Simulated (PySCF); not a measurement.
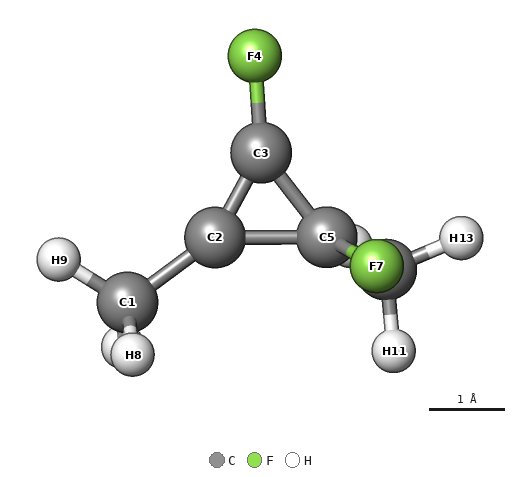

**Figure 1.** The structure as given in the input (ball-and-stick view, seen at a tilt; atoms are numbered from 1 in the order of the input).

# What a change does: excited-state calculation on C5H6F2

System: C5H6F2.
Method of run 1: TDDFT PBE0/aug-cc-pVDZ, vertical, gas phase, core orbitals frozen in the response (PySCF 2.14.0).

The geometry comes from this level: PBE0-D3(BJ)/def2-SVP. Text and figures count atoms from 1; the logs count them from 0 in places.

The input, run 1:
```
{"job": {"kind": "uv", "xc": "PBE0", "basis": "aug-cc-pVDZ"}, "charge": 0, "multiplicity": 1}
C     -2.018074    -0.124427    -0.026111
C     -0.669458     0.454922    -0.137948
C      0.220740     1.295837    -0.581571
F      0.488063     2.321694    -1.351458
C      0.749368     0.330012     0.356371
C      1.663748    -0.828382     0.061401
F      0.991503     0.759800     1.653702
H     -2.354626    -0.098835     1.021749
H     -2.744228     0.424866    -0.641019
H     -2.016065    -1.179498    -0.342776
H      1.454283    -1.661374     0.749666
H      1.533297    -1.179574    -0.971062
H      2.713656    -0.533049     0.205422
```

The first line tells a small driver script what to run in PySCF; the rest is the geometry in Å.

Command:
```bash
OMP_NUM_THREADS=1 python <driver script> task.json out
```

Hardware: 1 CPU thread, shared host.

Output (run 1):
```
coarse grid: 11328 points
cycle   1  E = -393.2936419636  dE =  1.117e+00  |g| = 5.861e-01  |ddm| = 9.932e+00
cycle   2  E = -393.2407737490  dE =  5.287e-02  |g| = 8.273e-01  |ddm| = 2.369e+00
cycle   3  E = -393.3574419654  dE = -1.167e-01  |g| = 9.257e-02  |ddm| = 1.333e+00
cycle   4  E = -393.3591166595  dE = -1.675e-03  |g| = 3.086e-02  |ddm| = 2.966e-01
cycle   5  E = -393.3593125248  dE = -1.959e-04  |g| = 1.178e-02  |ddm| = 8.808e-02
cycle   6  E = -393.3593375530  dE = -2.503e-05  |g| = 4.899e-03  |ddm| = 2.927e-02
cycle   7  E = -393.3593431038  dE = -5.551e-06  |g| = 6.877e-04  |ddm| = 1.002e-02
final grid: 111480 points
cycle   8  E = -393.3673883581  dE = -3.039e-05  |g| = 8.426e-03  |ddm| = 1.979e-01
cycle   9  E = -393.3673741539  dE =  1.420e-05  |g| = 1.223e-02  |ddm| = 4.264e-02
cycle  10  E = -393.3674040588  dE = -2.990e-05  |g| = 1.650e-03  |ddm| = 2.075e-02
cycle  11  E = -393.3674046229  dE = -5.641e-07  |g| = 3.078e-04  |ddm| = 4.006e-03
cycle  12  E = -393.3674046392  dE = -1.635e-08  |g| = 1.642e-04  |ddm| = 8.202e-04
cycle  13  E = -393.3674046450  dE = -5.759e-09  |g| = 2.302e-05  |ddm| = 3.221e-04
cycle  14  E = -393.3674046451  dE = -1.136e-10  |g| = 8.355e-06  |ddm| = 9.828e-05
converged SCF energy = -393.3674046451

Static polarisability (au): isotropic 60.560, principal 50.609 61.768 69.304

Singlet excitations
state   eV       nm        f      main configurations
  1   6.3966    193.8   0.00606   H->L 0.95
  2   6.9797    177.6   0.00368   H-1->L 0.78, H-1->L+2 0.09
  3   7.0738    175.3   0.00355   H-1->L+2 0.51, H-1->L+1 0.12, H-1->L+3 0.10
  4   7.2367    171.3   0.01899   H->L+1 0.77, H->L+2 0.10
  5   7.2851    170.2   0.05449   H->L+2 0.47, H->L+3 0.20, H->L+1 0.17
  6   7.4149    167.2   0.06003   H->L+3 0.60, H->L+2 0.21
  7   7.6610    161.8   0.00622   H->L+4 0.84
  8   7.8053    158.8   0.01625   H-1->L+1 0.76, H-1->L+2 0.17
  9   7.8805    157.3   0.00785   H-1->L+3 0.34, H-2->L+2 0.32
 10   7.9444    156.1   0.03778   H-2->L 0.61, H-2->L+2 0.11, H-1->L+3 0.10

Triplet excitations (Tamm-Dancoff, eV): 5.0364 6.2426 6.5455 6.8862
```

Run 2 used a changed input.

The two runs side by side:

```csv
quantity,run 1,run 2
outcome,converged,converged
total energy (hartree),−393.367405,−393.476786
HOMO (eV),−7.75,−7.73
LUMO (eV),−0.29,0.54
dipole moment (D),2.64,2.54
lowest excitation (eV),6.40,7.05
SCF iterations,14,14
strongest computed line (eV),7.41,7.37
basis functions,215,253
wall time (shared host),34 s,42 s
```

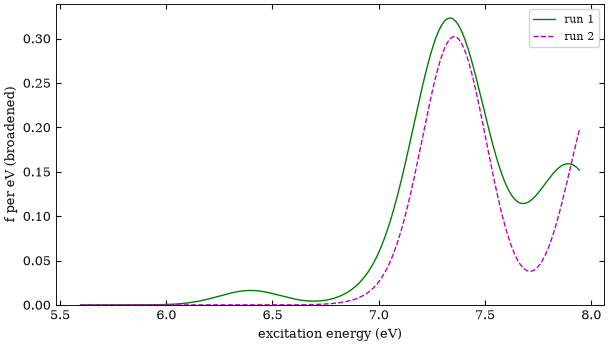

**Figure 2.** Absorption of the two runs from their computed states, each broadened by a Gaussian of 0.35 eV full width; the range ends where the shorter list of states ends.

Which change of the input explains these differences?

The change (lines with − go, lines with + come):
```diff
-"basis": "aug-cc-pVDZ"
+"basis": "def2-TZVP"
```

The total energy of run 2 is 68.6 kcal/mol lower, which measures the change of settings and not a stability. The LUMO goes from −0.29 to 0.54 eV. The dipole moment goes from 2.64 to 2.54 D. The lowest excitation goes from 6.40 to 7.05 eV. The strongest computed line goes from 7.41 to 7.37 eV (the strongest in each run, whichever transition that is). Diffuse functions give room to the loosely bound empty orbitals, which lowers the LUMO. The number of SCF iterations is the same. The basis functions go from 215 to 253.

Output (run 2):
```
coarse grid: 11328 points
cycle   1  E = -393.4066417702  dE =  1.085e+00  |g| = 6.526e-01  |ddm| = 3.257e+00
cycle   2  E = -393.3461554435  dE =  6.049e-02  |g| = 9.252e-01  |ddm| = 1.406e+00
cycle   3  E = -393.4784862340  dE = -1.323e-01  |g| = 1.021e-01  |ddm| = 7.925e-01
cycle   4  E = -393.4803832311  dE = -1.897e-03  |g| = 3.484e-02  |ddm| = 1.179e-01
cycle   5  E = -393.4806292360  dE = -2.460e-04  |g| = 1.200e-02  |ddm| = 4.189e-02
cycle   6  E = -393.4806527148  dE = -2.348e-05  |g| = 5.353e-03  |ddm| = 1.518e-02
cycle   7  E = -393.4806590050  dE = -6.290e-06  |g| = 7.652e-04  |ddm| = 5.188e-03
final grid: 111480 points
cycle   8  E = -393.4767739288  dE = -7.067e-05  |g| = 7.377e-03  |ddm| = 7.407e-02
cycle   9  E = -393.4767661514  dE =  7.777e-06  |g| = 9.805e-03  |ddm| = 1.123e-02
cycle  10  E = -393.4767855027  dE = -1.935e-05  |g| = 1.731e-03  |ddm| = 7.144e-03
cycle  11  E = -393.4767860319  dE = -5.292e-07  |g| = 3.716e-04  |ddm| = 2.138e-03
cycle  12  E = -393.4767860542  dE = -2.236e-08  |g| = 2.002e-04  |ddm| = 4.655e-04
cycle  13  E = -393.4767860621  dE = -7.876e-09  |g| = 2.722e-05  |ddm| = 1.548e-04
cycle  14  E = -393.4767860623  dE = -1.386e-10  |g| = 9.624e-06  |ddm| = 3.592e-05
converged SCF energy = -393.4767860623

Static polarisability (au): isotropic 57.752, principal 47.503 59.184 66.568

Singlet excitations
state   eV       nm        f      main configurations
  1   7.0483    175.9   0.00245   H-1->L 0.83, H->L+1 0.13
  2   7.2772    170.4   0.01458   H->L+1 0.83, H-1->L 0.14
  3   7.3663    168.3   0.09985   H->L 0.73, H-1->L+1 0.11, H-2->L 0.09
  4   7.8401    158.1   0.00050   H-2->L 0.56, H-1->L+1 0.40
  5   8.0527    154.0   0.09523   H-1->L+1 0.47, H-2->L 0.30, H->L 0.17
  6   8.4885    146.1   0.02530   H->L+2 0.73, H->L+3 0.23
  7   8.7602    141.5   0.00631   H-2->L+1 0.47, H->L+3 0.35, H->L+2 0.12
  8   8.8137    140.7   0.00282   H-2->L+1 0.45, H->L+3 0.37, H->L+2 0.13
  9   9.1641    135.3   0.02238   H-1->L+2 0.86
 10   9.2413    134.2   0.00378   H->L+4 0.82

Triplet excitations (Tamm-Dancoff, eV): 5.0298 6.5110 6.9705 7.4397
```

Hardware for the timed runs behind this: one thread of Arm Neoverse V1. The machines were shared with other jobs.
